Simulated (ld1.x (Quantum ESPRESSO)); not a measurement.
# A TM potential for Tb, from input to tests

Aim: build the potential from the settings below, then test how well it stands in for the atom: other configurations, scattering, ghost states and the plane-wave cutoff that it needs.

Method: ld1.x (Quantum ESPRESSO) 7.5, LDA (PW92), scalar-relativistic.

## Step 1: The atom and the settings

Typed settings, in words:

- element: terbium (Tb, Z = 65)
- type: norm-conserving Troullier–Martins (Kleinman–Bylander form)
- frozen core: [Xe]
- valence charge: 11
- reference configuration: 4f9 5d0 6s2 6p0
- partial waves: 6s (bound): rc 3.15 bohr; 6p (bound, empty): rc 3.15 bohr; 4f (bound): rc 1.25 bohr; 5d (bound, empty): rc 2.40 bohr
- local potential: the d channel
- core correction: a·sin(br)/r model core inside 0.95 bohr

An earlier all-electron run gives the scale for the radii.

All-electron outer shells of the reference configuration (LDA (PW92), scalar-relativistic, ld1.x):

```
shell  level (eV)  outermost node (bohr)  outermost maximum (bohr)
   5s      -47.63                   0.64                      1.18
   5p      -24.95                   0.69                      1.35
   6s       -3.85                   1.60                      3.45
   4f       -3.24                      –                      0.56
   5d       -1.46                   0.78                      2.14
   6p       -1.22                   1.95                      4.83
```

## Step 2: Generation

Contents of Tb.in:

```
 &input
   title='Tb', zed=65., rel=1, dft='PW', iswitch=3,
   config='[Xe] 4f9 5d0 6s2 6p0',
   nld=4, rlderiv=3.40, eminld=-2.0, emaxld=5.0, deld=0.02
 /
 &inputp
   pseudotype=2, tm=.true., lloc=2,
   nlcc=.true., rcore=0.95,
   file_pseudopw='Tb.UPF', file_wfcaegen='ae.wfc', file_wfcncgen='nc.wfc', file_beta='beta', file_chi='chi'
 /
4
6S  1  0   2.00   0.00  3.15  3.15  0.0
6P  2  1   0.00   0.00  3.15  3.15  0.0
4F  4  3   9.00   0.00  1.25  1.25  0.0
5D  3  2   0.00   0.00  2.40  2.40  0.0
 &test
   configts(1)='4f9 5d0 6s2 6p0'
 /
```

On the command line:

```sh
ld1.x < Tb.in > Tb.out
```

The output, Tb.out (without the banner and most projector matrices):

```text
     Program LD1 v.7.5
     --------------------------- All-electron run ----------------------------

     Tb
     scalar relativistic calculation

     atomic number is 65.00
     dft =PW   lsd =0 sic =0 latt =0  beta=0.20 tr2=1.0E-14
     Exchange-correlation= PW
                           (   1   4   0   0   0   0   0)
     mesh =1263 r(mesh) =  99.54529 a.u. xmin = -7.00 dx = 0.01250
     1 Ry =  13.60569312 eV, c = 137.03599908

     n l     nl                  e(Ry)          e(Ha)          e(eV)
     1 0     1S 1( 2.00)     -3808.2471     -1904.1235    -51813.8412
     2 0     2S 1( 2.00)      -631.3656      -315.6828     -8590.1670
     2 1     2P 1( 6.00)      -561.2543      -280.6272     -7636.2542
     3 0     3S 1( 2.00)      -139.9930       -69.9965     -1904.7019
     3 1     3P 1( 6.00)      -118.3728       -59.1864     -1610.5442
     4 0     4S 1( 2.00)       -27.6850       -13.8425      -376.6738
     4 1     4P 1( 6.00)       -20.5631       -10.2815      -279.7748
     3 2     3D 1(10.00)       -90.1463       -45.0731     -1226.5027
     5 0     5S 1( 2.00)        -3.5005        -1.7502       -47.6265
     5 1     5P 1( 6.00)        -1.8337        -0.9169       -24.9491
     4 2     4D 1(10.00)       -10.7881        -5.3940      -146.7792
     4 3     4F 1( 9.00)        -0.2380        -0.1190        -3.2385
     5 2     5D 1( 0.00)        -0.1075        -0.0537        -1.4622
     6 0     6S 1( 2.00)        -0.2831        -0.1415        -3.8517
     6 1     6P 1( 0.00)        -0.0897        -0.0448        -1.2200

     final scf error:  3.7E-15 reached in  29 iterations

     Etot =  -23402.431423 Ry,  -11701.215712 Ha, -318406.300275 eV

     Ekin =   25184.069288 Ry,   12592.034644 Ha,  342646.718317 eV
     Encl =  -57209.152294 Ry,  -28604.576147 Ha, -778370.169939 eV
     Eh   =    9118.912658 Ry,    4559.456329 Ha,  124069.127238 eV
     Exc  =    -496.261075 Ry,    -248.130537 Ha,   -6751.975891 eV

     normalization and overlap integrals

     s(1S/1S) =  1.000000  <r> =   0.0215  <r2> =    0.0006  r(max) =   0.0136
     s(2S/2S) =  1.000000  <r> =   0.0916  <r2> =    0.0099  r(max) =   0.0772
     s(2P/2P) =  1.000000  <r> =   0.0809  <r2> =    0.0080  r(max) =   0.0632
     s(3S/3S) =  1.000000  <r> =   0.2396  <r2> =    0.0656  r(max) =   0.2205
     s(3P/3P) =  1.000000  <r> =   0.2383  <r2> =    0.0658  r(max) =   0.2150
     s(4S/4S) =  1.000000  <r> =   0.5417  <r2> =    0.3314  r(max) =   0.5031
     s(4P/4P) =  1.000000  <r> =   0.5740  <r2> =    0.3749  r(max) =   0.5289
     s(3D/3D) =  1.000000  <r> =   0.2166  <r2> =    0.0551  r(max) =   0.1761
     s(5S/5S) =  1.000000  <r> =   1.3257  <r2> =    1.9814  r(max) =   1.1772
     s(5P/5P) =  1.000000  <r> =   1.5751  <r2> =    2.8318  r(max) =   1.3507
     s(4D/4D) =  1.000000  <r> =   0.6241  <r2> =    0.4524  r(max) =   0.5491
     s(4F/4F) =  1.000000  <r> =   0.9095  <r2> =    1.1623  r(max) =   0.5561
     s(5D/5D) =  1.000000  <r> =   3.3709  <r2> =   14.5164  r(max) =   2.1449
     s(6S/6S) =  1.000000  <r> =   4.1057  <r2> =   19.2117  r(max) =   3.4491
     s(6P/6P) =  1.000000  <r> =   5.8576  <r2> =   39.5530  r(max) =   4.8337

     ------------------------ End of All-electron run ------------------------

     --------------------- Generating NC pseudopotential ---------------------

      Generating local pot.: lloc=2, matching radius rcloc =   2.4000

      Computing core charge for nlcc:

       r > 0.95 : true rho core
       r < 0.95 : rho core = a sin(br)/r    a=  18.64  b=   2.57

      Integrated core pseudo-charge :  15.44

      Wfc   6S  rcut= 3.160  Using Troullier-Martins method

      Wfc   6P  rcut= 3.160  Using Troullier-Martins method

      Wfc   4F  rcut= 1.253  Using Troullier-Martins method

     ------------------- End of pseudopotential generation -------------------

     [... the all-electron block is printed once more ...]


     Computing logarithmic derivative in   3.38510
     Computing logarithmic derivative in   3.38510
     Computing the partial wave expansion
     R is outside the sphere for l=    0 j= 0.00
     R is outside the sphere for l=    1 j= 0.00
       no projector for channel:   2
     R is outside the sphere for l=    3 j= 0.00

     ---------------------- Testing the pseudopotential ----------------------

     Tb
     scalar relativistic calculation

     atomic number is 65.00   valence charge is 11.00
     dft =PW   lsd =0 sic =0 latt =0  beta=0.20 tr2=1.0E-14
     mesh =1263 r(mesh) =  99.54529 xmin = -7.00 dx = 0.01250

     n l     nl             e AE (Ry)        e PS (Ry)    De AE-PS (Ry)
     4 3     4F   1( 9.00)       -0.23803       -0.23802       -0.00001
     3 2     5D   1( 0.00)       -0.10747       -0.10747       -0.00000
     1 0     6S   1( 2.00)       -0.28310       -0.28310        0.00000
     2 1     6P   1( 0.00)       -0.08967       -0.08966       -0.00000

     eps = 4.0E-15  iter = 13

     Etot =  -23402.431423 Ry,  -11701.215712 Ha, -318406.300275 eV
     Etotps =  -115.824254 Ry,     -57.912127 Ha,   -1575.869254 eV

     Ekin =     264.466009 Ry,     132.233004 Ha,    3598.243358 eV
     Encl =    -214.744571 Ry,    -107.372286 Ha,   -2921.748739 eV
     Ehrt =      91.913448 Ry,      45.956724 Ha,    1250.546173 eV
     Ecxc =     -46.798889 Ry,     -23.399445 Ha,    -636.731323 eV
     (Ecc =     -23.311835 Ry,     -11.655918 Ha,    -317.173677 eV)
     Epseu=    -210.660251 Ry,    -105.330125 Ha,   -2866.178724 eV

     ---------------------- End of pseudopotential test ----------------------
```

It took 2.8 s on 1 thread of Neoverse-V2, shared host. This counts the later configuration tests of the new file too.

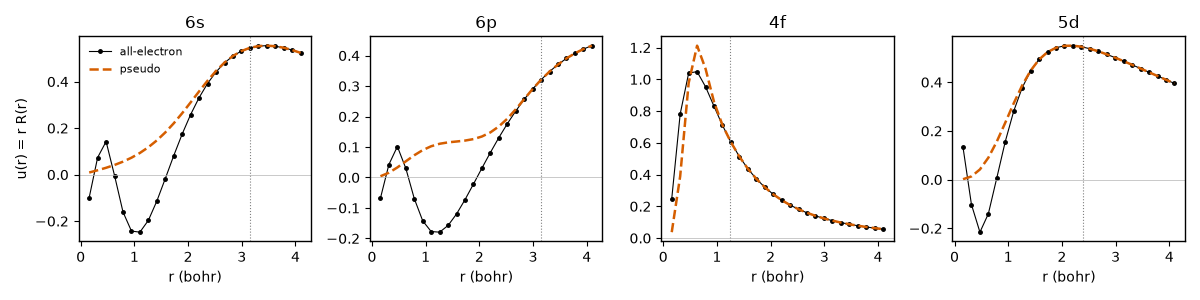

Bound waves of the atom and their pseudo partners (6s, 6p, 4f, 5d), with the matching radii dotted. The curves join 26 sampled radii, too few to resolve the innermost nodes.

## Step 3: Transferability test

Contents of Tb.test.in:

```
 &input
   title='Tb', zed=65., rel=1, dft='PW', iswitch=2,
   config='[Xe] 4f9 5d0 6s2 6p0'
 /
 &test
   file_pseudo='Tb.UPF', nconf=10,
   configts(1)='4f9 5d0 6s2 6p0',
   configts(2)='4f9 5d0 6s1 6p0',
   configts(3)='4f9 5d0 6s0 6p0',
   configts(4)='4f8 5d0 6s0 6p0',
   configts(5)='4f9 5d0 6s1.5 6p0',
   configts(6)='4f8 5d1 6s2 6p0',
   configts(7)='4f9 5d0 6s0 6p1',
   configts(8)='4f9 5d0 6s0 6p2',
   configts(9)='4f9 5d0 6s2 6p0', lsdts(9)=1,
   configts(10)='4f9 5d0 6s1 6p0', lsdts(10)=1
 /
```

On the command line:

```sh
ld1.x < Tb.test.in > Tb.test.out
```

Tb.test.out, the pseudopotential blocks, each with the warnings that came before it:

```text
     ---------------------- Testing the pseudopotential ----------------------

     Tb
     scalar relativistic calculation

     atomic number is 65.00   valence charge is 11.00
     dft =PW   lsd =0 sic =0 latt =0  beta=0.20 tr2=1.0E-14
     mesh =1263 r(mesh) =  99.54529 xmin = -7.00 dx = 0.01250

     n l     nl             e AE (Ry)        e PS (Ry)    De AE-PS (Ry)
     4 3     4F   1( 9.00)       -0.23803       -0.23802       -0.00001
     3 2     5D   1( 0.00)       -0.10747       -0.10747       -0.00000
     1 0     6S   1( 2.00)       -0.28310       -0.28310        0.00000
     2 1     6P   1( 0.00)       -0.08967       -0.08966       -0.00000

     eps = 2.9E-15  iter =  9

     Etot =  -23402.431423 Ry,  -11701.215712 Ha, -318406.300275 eV
     Etotps =  -115.824255 Ry,     -57.912128 Ha,   -1575.869272 eV

     Ekin =     264.466007 Ry,     132.233003 Ha,    3598.243328 eV
     Encl =    -214.744572 Ry,    -107.372286 Ha,   -2921.748740 eV
     Ehrt =      91.913449 Ry,      45.956724 Ha,    1250.546174 eV
     Ecxc =     -46.798889 Ry,     -23.399445 Ha,    -636.731322 eV
     (Ecc =     -23.311835 Ry,     -11.655918 Ha,    -317.173677 eV)
     Epseu=    -210.660250 Ry,    -105.330125 Ha,   -2866.178712 eV

     ---------------------- End of pseudopotential test ----------------------

     Warning: n=2, l=1 expected 0 nodes, found 1
     ---------------------- Testing the pseudopotential ----------------------

     Tb
     [...]
     n l     nl             e AE (Ry)        e PS (Ry)    De AE-PS (Ry)
     4 3     4F   1( 9.00)       -0.71087       -0.71021       -0.00066
     3 2     5D   1( 0.00)       -0.53031       -0.53225        0.00194
     1 0     6S   1( 1.00)       -0.66182       -0.66318        0.00136
     2 1     6P   1( 0.00)       -0.40709       -0.40709        0.00000

     eps = 2.6E-15  iter = 10

     Etot =  -23401.963134 Ry,  -11700.981567 Ha, -318399.928875 eV
     Etotps =  -115.355299 Ry,     -57.677650 Ha,   -1569.488799 eV
     dEtot_ae =       0.468289 Ry
     dEtot_ps =       0.468956 Ry,   Delta E=      -0.000667 Ry

     [...]
     ---------------------- End of pseudopotential test ----------------------

     ---------------------- Testing the pseudopotential ----------------------

     Tb
     [...]
     n l     nl             e AE (Ry)        e PS (Ry)    De AE-PS (Ry)
     4 3     4F   1( 9.00)       -1.25888       -1.26266        0.00377
     3 2     5D   1( 0.00)       -1.01132       -1.02252        0.01120  !
     1 0     6S   1( 0.00)       -1.05372       -1.06463        0.01091  !
     2 1     6P   1( 0.00)       -0.72856       -0.72856        0.00000

     eps = 7.3E-15  iter =  7

     Etot =  -23401.101271 Ry,  -11700.550635 Ha, -318388.202628 eV
     Etotps =  -114.488803 Ry,     -57.244402 Ha,   -1557.699520 eV
     dEtot_ae =       1.330153 Ry
     dEtot_ps =       1.335452 Ry,   Delta E=      -0.005300 Ry

     [...]
     ---------------------- End of pseudopotential test ----------------------

     Warning: n=1, l=0 expected 0 nodes, found 1
     Warning: n=4, l=3 expected 0 nodes, found 1
     ---------------------- Testing the pseudopotential ----------------------

     Tb
     [...]
     n l     nl             e AE (Ry)        e PS (Ry)    De AE-PS (Ry)
     4 3     4F   1( 8.00)       -2.54044       -2.77342        0.23299  !
     3 2     5D   1( 0.00)       -1.83610       -1.92219        0.08609  !
     1 0     6S   1( 0.00)       -1.67608       -1.67608        0.00000
     2 1     6P   1( 0.00)       -1.25907       -1.25907        0.00000

     eps = 4.0E-16  iter =  9

     Etot =  -23399.217683 Ry,  -11699.608842 Ha, -318362.575114 eV
     Etotps =  -112.500182 Ry,     -56.250091 Ha,   -1530.642959 eV
     dEtot_ae =       3.213740 Ry
     dEtot_ps =       3.324073 Ry,   Delta E=      -0.110333 Ry

     [...]
     ---------------------- End of pseudopotential test ----------------------

     ---------------------- Testing the pseudopotential ----------------------

     Tb
     [...]
     n l     nl             e AE (Ry)        e PS (Ry)    De AE-PS (Ry)
     4 3     4F   1( 9.00)       -0.46343       -0.46281       -0.00063
     3 2     5D   1( 0.00)       -0.30891       -0.30944        0.00053
     1 0     6S   1( 1.50)       -0.46650       -0.46686        0.00036
     2 1     6P   1( 0.00)       -0.24172       -0.24089       -0.00083

     eps = 1.1E-16  iter = 10

     Etot =  -23402.244693 Ry,  -11701.122347 Ha, -318403.759686 eV
     Etotps =  -115.637376 Ry,     -57.818688 Ha,   -1573.326656 eV
     dEtot_ae =       0.186730 Ry
     dEtot_ps =       0.186879 Ry,   Delta E=      -0.000149 Ry

     [...]
     ---------------------- End of pseudopotential test ----------------------

     BEWARE! Errors in PS-KS equations
     Warning: n=3, l=2 expected 0 nodes, found 1
     ---------------------- Testing the pseudopotential ----------------------

     Tb
     [...]
     n l     nl             e AE (Ry)        e PS (Ry)    De AE-PS (Ry)
     4 3     4F   1( 8.00)       -0.67421       -1.07401        0.39980  !
     3 2     5D   1( 1.00)       -0.18995       -0.33213        0.14218  !
     1 0     6S   1( 2.00)       -0.31883       -0.31883        0.00000
     2 1     6P   1( 0.00)       -0.10218       -0.10218        0.00000

     eps = 4.6E-15  iter = 45

     Etot =  -23402.126979 Ry,  -11701.063490 Ha, -318402.158105 eV
     Etotps =   -32.873735 Ry,     -16.436867 Ha,    -447.269949 eV
     dEtot_ae =       0.304444 Ry
     dEtot_ps =      82.950520 Ry,   Delta E=     -82.646076 Ry

     [...]
     ---------------------- End of pseudopotential test ----------------------

     BEWARE! Errors in PS-KS equations
     ---------------------- Testing the pseudopotential ----------------------

     Tb
     [...]
     n l     nl             e AE (Ry)        e PS (Ry)    De AE-PS (Ry)
     4 3     4F   1( 9.00)       -0.80714       -1.26266        0.45552  !
     3 2     5D   1( 0.00)       -0.60402       -0.60402        0.00000
     1 0     6S   1( 0.00)       -0.71620       -0.71620        0.00000
     2 1     6P   1( 1.00)       -0.45704       -0.53731        0.08027  !

     eps = 4.1E-15  iter = 21

     Etot =  -23401.706877 Ry,  -11700.853438 Ha, -318396.442318 eV
     Etotps =  -115.026108 Ry,     -57.513054 Ha,   -1565.009929 eV
     dEtot_ae =       0.724546 Ry
     dEtot_ps =       0.798147 Ry,   Delta E=      -0.073601 Ry

     [...]
     ---------------------- End of pseudopotential test ----------------------

     BEWARE! Errors in PS-KS equations
     ---------------------- Testing the pseudopotential ----------------------

     Tb
     [...]
     n l     nl             e AE (Ry)        e PS (Ry)    De AE-PS (Ry)
     4 3     4F   1( 9.00)       -0.43582       -0.13453       -0.30129  !
     3 2     5D   1( 0.00)       -0.25414       -0.25414        0.00000
     1 0     6S   1( 0.00)       -0.39276       -0.39276        0.00000
     2 1     6P   1( 2.00)       -0.17154       -0.05273       -0.11881  !

     eps = 9.0E-17  iter = 30

     Etot =  -23402.017433 Ry,  -11701.008717 Ha, -318400.667659 eV
     Etotps =   -24.628075 Ry,     -12.314038 Ha,    -335.082033 eV
     dEtot_ae =       0.413990 Ry
     dEtot_ps =      91.196180 Ry,   Delta E=     -90.782190 Ry

     [...]
     ---------------------- End of pseudopotential test ----------------------

     ---------------------- Testing the pseudopotential ----------------------

     Tb
     [...]
     n l     nl             e AE (Ry)        e PS (Ry)    De AE-PS (Ry)
     4 3     4F   1( 7.00)       -0.33795       -0.39721        0.05925  !
     3 2     5D   1( 0.00)       -0.12046       -0.12322        0.00277
     1 0     6S   1( 1.00)       -0.28864       -0.28821       -0.00043
     2 1     6P   1( 0.00)       -0.09187       -0.09178       -0.00010
     4 3     4F   2( 2.00)       -0.08686       -0.00057       -0.08629  !
     3 2     5D   2( 0.00)       -0.09368       -0.09649        0.00281
     1 0     6S   2( 1.00)       -0.27722       -0.28278        0.00556  !
     2 1     6P   2( 0.00)       -0.08775       -0.08775        0.00000

     eps = 5.4E-15  iter = 22

     Etot =  -23402.746576 Ry,  -11701.373288 Ha, -318410.588144 eV
     Etotps =  -116.321237 Ry,     -58.160618 Ha,   -1582.631052 eV
     dEtot_ae =      -0.315153 Ry
     dEtot_ps =      -0.496982 Ry,   Delta E=       0.181829 Ry

     [...]
     ---------------------- End of pseudopotential test ----------------------

     ---------------------- Testing the pseudopotential ----------------------

     Tb
     [...]
     n l     nl             e AE (Ry)        e PS (Ry)    De AE-PS (Ry)
     4 3     4F   1( 7.00)       -0.80606       -0.85361        0.04755  !
     3 2     5D   1( 0.00)       -0.55736       -0.56042        0.00306
     1 0     6S   1( 1.00)       -0.68745       -0.68701       -0.00044
     2 1     6P   1( 0.00)       -0.42608       -0.46673        0.04064  !
     4 3     4F   2( 2.00)       -0.55116       -0.45621       -0.09496  !
     3 2     5D   2( 0.00)       -0.48441       -0.48648        0.00207
     1 0     6S   2( 0.00)       -0.61715       -0.62475        0.00761  !
     2 1     6P   2( 0.00)       -0.37169       -0.37169        0.00000

     eps = 7.7E-15  iter = 12

     Etot =  -23402.299706 Ry,  -11701.149853 Ha, -318404.508170 eV
     Etotps =  -115.868506 Ry,     -57.934253 Ha,   -1576.471333 eV
     dEtot_ae =       0.131717 Ry
     dEtot_ps =      -0.044251 Ry,   Delta E=       0.175968 Ry

     [...]
     ---------------------- End of pseudopotential test ----------------------
```

3 tests gave no usable energy difference (4f8 5d1 6s2 6p0; 4f9 5d0 6s0 6p1; 4f9 5d0 6s0 6p2).

Excitation and ionisation energies from 4f9 5d0 6s2 6p0, with the error of the potential. Spin-polarised rows fill open shells by Hund's rule and count from the unpolarised reference. A star marks tests that logged a warning.

```tsv
valence configuration	charge	ΔE all-electron (eV)	error AE − PS (meV)
4f9 5d0 6s1 6p0 *	+1	6.371	-9.1
4f9 5d0 6s0 6p0	+2	18.098	-72
4f8 5d0 6s0 6p0 *	+3	43.725	-1501
4f9 5d0 6s1.5 6p0	+0.5	2.541	-2.0
4f9 5d0 6s2 6p0 (spin-polarised)	0	-4.288	+2474
4f9 5d0 6s1 6p0 (spin-polarised)	+1	1.792	+2394
```

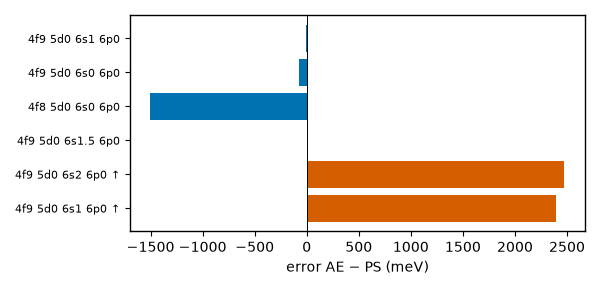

Error of the potential in each test configuration; ↑ marks spin-polarised tests.

## Step 4: Logarithmic derivatives

Taken from the files of the generation run. The phase is arctan(r·u′/u) with u = r·R, unwrapped, with energies in Ry. A pole is an energy at which the radial function vanishes at the test radius. The pseudo phase is shifted by a multiple of π to meet the all-electron one at the reference energy. Levels narrower than the energy grid can be missing from the poles. The last column is the largest difference on the grid between −1 and +1 Ry.

| channel | radius (bohr) | reference (Ry) | poles AE | poles PS | window around the reference with phases within 0.05 rad (Ry) | largest difference near zero (rad) |
| --- | --- | --- | --- | --- | --- | --- |
| s | 3.38 | -0.28 | 1.28 | -1.97, 1.16, 4.48 | -1.9 to 1.8 | 0.013 |
| p | 3.38 | -0.09 | -1.78, 2.30 | -0.17, 2.65 | -0.2 to 0.1 | 3.107 |
| d | 3.38 | -0.11 | 0.38, 4.20 | 0.38, 4.12 | below 1.9 | 0.001 |
| f | 3.38 | -0.24 | -0.22, 2.64 | -0.22, 2.81 | below 1.0 | 0.033 |

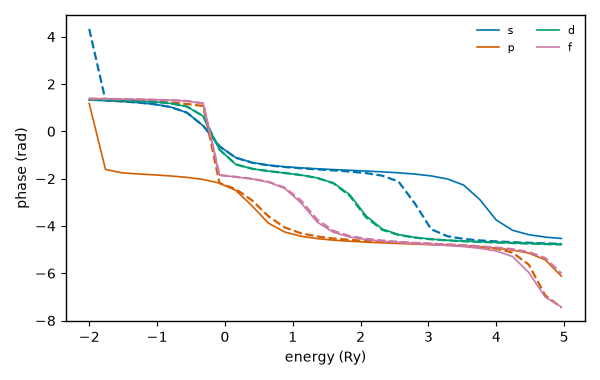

All-electron (solid) and pseudo (dashed) phases against energy.

## Step 5: Plane-wave convergence, by spherical Bessel functions

This step uses the generator's waves and projectors in a separate script. Basis: spherical Bessel functions vanishing at 20 bohr, q² up to the cutoff; potential fixed at the reference.

All-electron valence levels (Ry): 6s -0.2831, 6p -0.0897, 4f -0.2380, 5d -0.1075. The lowest levels of each channel (Ry) by cutoff; the last column sums, over occupied levels, occupation times the distance from the level at 400 Ry. A positive value at high cutoff is not a bound level.

```tsv
cutoff (Ry)	s #1	s #2	p #1	p #2	f #1	d #1	Σ f·Δε (mRy)
8	-1.7414	-0.2825	-0.0903	0.0501	0.0967	-0.0731	3013.2
18	-1.9693	-0.2831	-0.1764	-0.0895	0.0967	-0.1070	3012.1
35	-1.9697	-0.2831	-0.1793	-0.0896	0.0967	-0.1075	3012.0
55	-1.9698	-0.2831	-0.1797	-0.0896	0.0967	-0.1075	3012.0
90	-1.9698	-0.2831	-0.1797	-0.0896	0.0967	-0.1075	3011.9
140	-1.9698	-0.2831	-0.1797	-0.0896	0.0956	-0.1075	3001.9
230	-1.9698	-0.2831	-0.1797	-0.0896	-0.2364	-0.1075	13.7
260	-1.9698	-0.2831	-0.1797	-0.0896	-0.2376	-0.1075	3.6
400	-1.9698	-0.2831	-0.1797	-0.0896	-0.2379	-0.1075	0.0
```

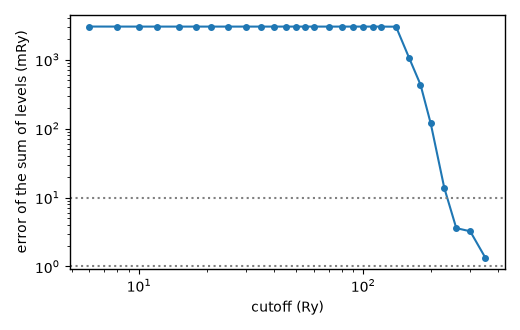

Occupation-weighted error of the valence levels against the cutoff; the dotted lines mark 10 and 1 mRy.

The sum stays within 10 mRy from 260 Ry and within 1 mRy only somewhere over 300 Ry. The sum leaves out empty levels, which can need more. Ghost test: ghost states, bound below the all-electron valence or empty levels of the same l: s at -26.8 eV, p at -2.45 eV.

## Step 6: Summary of results

| quantity | value |
| --- | --- |
| cutoffs for 10 and 1 mRy, occupied levels | 260 Ry and over 300 Ry |
| bound ghosts | s at -26.80 eV, p at -2.45 eV |
| largest test error (AE − PS), unpolarised tests | -1501 meV, for 4f8 5d0 6s0 6p0 (one of 5 tests with a warning) (3 tests unsolved) |
| largest phase difference near zero energy, channels read | 3.107 rad |

In words: It has a bound ghost (s, p), a state that the atom doesn't have, and that rules the file out. The worst unpolarised test, 4f8 5d0 6s0 6p0, is off by 1501 meV on 43.7 eV; by total energies transferability rates as poor. Of the tests 3 gave no usable energy difference, which is a warning in itself. The potential is very hard: the looser tolerance needs 260 Ry. The tighter tolerance needs over 300 Ry, and converged work needs a cutoff nearer that. The slowest occupied level is 4f: taken alone it needs 260 Ry to come within 1 mRy, against 8 Ry for 6s. Of the channels read, p scatters worst near zero energy, by up to 3.11 rad. A step near π is an extra or missing state, not a misfit of shape. The pseudo curves have poles with no partner nearby in the atom's: s at -1.97 Ry, p at -0.17 Ry.
